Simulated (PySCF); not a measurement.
```xyz
13

C     2.6122    0.1778   -0.3522
C     1.2205    0.0419   -0.0469
N     0.7505   -0.5037    1.0109
N    -0.5936   -0.5810    1.1098
C    -1.1672    0.0054    0.0692
C    -2.6875    0.0971   -0.0583
S    -0.0602    0.3842   -1.1757
H     2.7898    1.0928   -0.8609
H     2.7776   -0.8020   -1.0233
H     3.1780    0.1078    0.6466
H    -3.0173    1.1505   -0.0634
H    -2.8670   -0.5647   -1.0268
H    -3.1181   -0.5083    0.7703
```

Geometry: GFN2-xTB, normal-mode sample at 600 K.

Theory: PBE0/pcSseg-1, SCF density, gas phase, non-relativistic in PySCF.

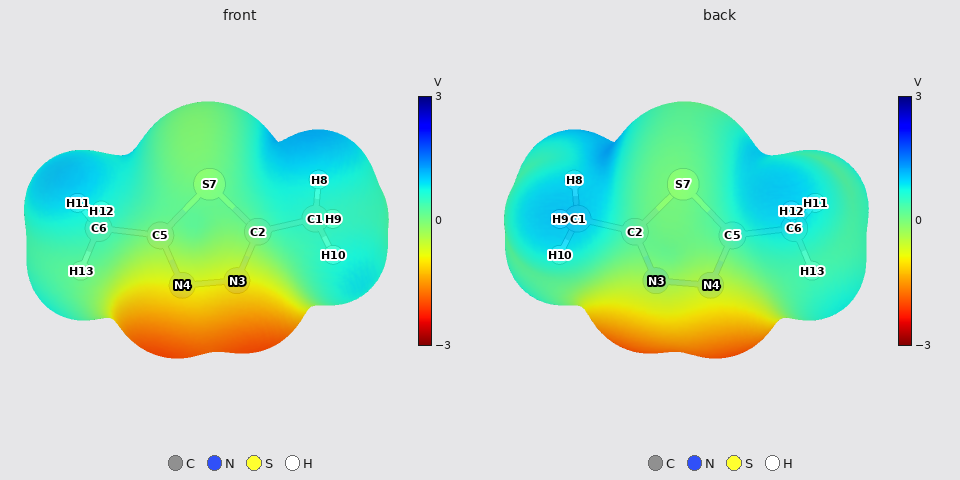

C₄H₆N₂S (SMILES Cc1nnc(C)s1). The molecular electrostatic potential painted on the density surface at 0.002 e/bohr³, seen from the front and from behind; red is negative and blue positive.

Where is the surface potential most negative and most positive?

The most negative region (about −2.0 V) lies over N3 and N4, the most positive (about +1.2 V) over C1, S7 and H8.

Time and hardware: the PBE0/pcSseg-1 NMR shielding run behind this (13 atoms in its input) took 17 s on one thread of Arm Neoverse V2, with a peak memory of 0.68 GiB. The host was shared with other jobs.
